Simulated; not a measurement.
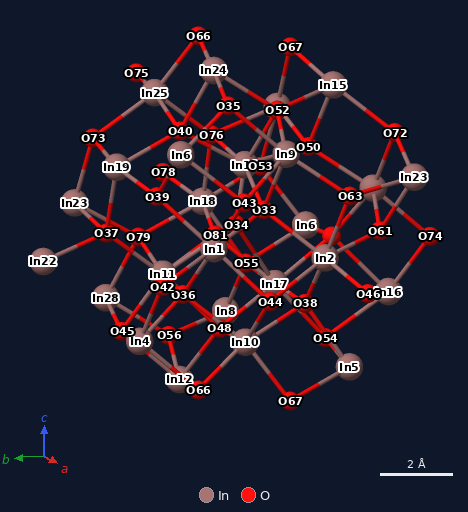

This is the input geometry for a relaxation of a defect cell of composition In$_{32}$O$_{49}$ (cell charge −1). Style: ball-and-stick. Shown: the atoms within 5.8 Å of the atom that moves most (axes of the cell of the calculation (origin shifted)), from a free direction.

Computed with DFT, PBEsol, PAW, plane waves.

(plane-wave cutoff 420 eV; k-point mesh 1 × 1 × 1; mesh shifted by (0.25, 0.25, 0.25); collinear spin; atoms relaxed in a fixed cell; force threshold 0.03 eV/Å; at most 80 steps)

```
CELL_PARAMETERS angstrom
10.16144 0.00000 0.00000
0.00000 10.16144 0.00000
0.00000 0.00000 10.16144
ATOMIC_POSITIONS crystal
In 0.25141 0.24818 0.24919
In 0.46915 0.00099 0.24832
In 0.03747 0.00285 0.75469
In 0.25054 0.46632 0.00301
In 0.75143 0.03301 0.99882
In 0.99969 0.25313 0.46466
In 0.99776 0.74769 0.03285
In 0.03510 0.50167 0.24758
In 0.25188 0.03597 0.50047
In 0.49981 0.24734 0.03442
In 0.53096 0.50118 0.25128
In 0.74686 0.53145 0.99853
In 0.24495 0.96660 0.99919
In 0.50060 0.24919 0.53573
In 0.53312 0.00072 0.74917
In 0.96567 0.99696 0.25140
In 0.74776 0.25157 0.24921
In 0.75139 0.46486 0.49773
In 0.24728 0.53295 0.49919
In 0.99766 0.75241 0.53299
In 0.99910 0.25037 0.96699
In 0.25096 0.75006 0.24935
In 0.50062 0.75009 0.46415
In 0.25253 0.24889 0.75244
In 0.46445 0.50108 0.75039
In 0.74808 0.74990 0.75059
In 0.24766 0.75037 0.74655
In 0.75184 0.75030 0.24644
In 0.74989 0.24475 0.74920
In 0.96406 0.50596 0.74962
In 0.75138 0.96348 0.49837
In 0.50171 0.75250 0.96604
O 0.39302 0.15399 0.38013
O 0.55671 0.29581 0.38129
O 0.10661 0.15356 0.61677
O 0.38122 0.38707 0.15544
O 0.38027 0.61242 0.34518
O 0.61898 0.11538 0.15768
O 0.15528 0.38124 0.38663
O 0.34434 0.38223 0.60955
O 0.15575 0.61820 0.11199
O 0.10614 0.34647 0.12003
O 0.11934 0.11172 0.34213
O 0.34606 0.11829 0.10888
O 0.61089 0.65228 0.11668
O 0.39106 0.84640 0.12077
O 0.84324 0.88367 0.10892
O 0.65397 0.37998 0.11342
O 0.88147 0.11070 0.84427
O 0.65356 0.11795 0.60759
O 0.84296 0.11898 0.39293
O 0.38196 0.10958 0.65629
O 0.89158 0.34639 0.61558
O 0.89013 0.15496 0.11802
O 0.88421 0.38749 0.34409
O 0.88345 0.61384 0.15609
O 0.11231 0.84553 0.88655
O 0.11781 0.60869 0.65200
O 0.11969 0.38672 0.84457
O 0.10997 0.65416 0.38328
O 0.61614 0.89347 0.34619
O 0.12173 0.89011 0.15252
O 0.34565 0.88329 0.38974
O 0.15225 0.88105 0.61236
O 0.34627 0.61720 0.89040
O 0.39475 0.34689 0.88555
O 0.60810 0.15462 0.88291
O 0.15857 0.11535 0.88971
O 0.88610 0.65281 0.88334
O 0.88240 0.89043 0.65486
O 0.65690 0.88027 0.88618
O 0.61081 0.84807 0.61913
O 0.38885 0.65504 0.61856
O 0.88996 0.84675 0.38113
O 0.61981 0.61200 0.84514
O 0.61896 0.39062 0.65409
O 0.38302 0.89213 0.84324
O 0.84731 0.61710 0.60957
O 0.65422 0.61878 0.38871
O 0.85066 0.38125 0.88890
O 0.65846 0.39487 0.37914
```

### What does the optimiser find from here?

After 11 geometry steps the energy has fallen by 5.404 eV per cell of the calculation. The largest force component goes from 10 to 0.026 eV/Å. The largest move is that of O34, 0.95 Å along [−1 2 0]. Largest moves by element: O 0.95 Å, In 0.25 Å. The lattice vectors keep their values. Among the contacts that change: In11–O81 2.129 → 2.970 Å, In17–O34 2.403 → 3.189 Å, In18–O81 1.688 → 2.212 Å, In14–O81 2.701 → 2.234 Å. Among the angles between lasting bonds that change: In11–O34–O81 58.8° → 111.6°, In14–O34–O81 116.1° → 72.8°, In11–O34–In14 132.5° → 175.6°. The program noted that the starting moments weren't kept.

The end point in the same view:

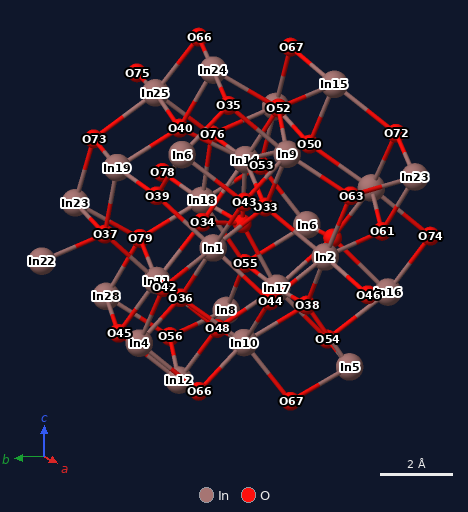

Limits of the set-up: the cell is charged, on a uniform background, and energies carry no finite-size correction.

Time and hardware: the PBEsol relaxation behind this (81 atoms in its input) took 23 s of wall time on one NVIDIA GB300 GPU, with 8 threads of Arm Neoverse V2. The command was `dft run in.yaml --threads 8 --pin off --max-ram 118750MiB --runs-dir r --events-out ev --progress --plain --backend cuda --devices 0,`. The host was shared with other jobs. The program was a development build.
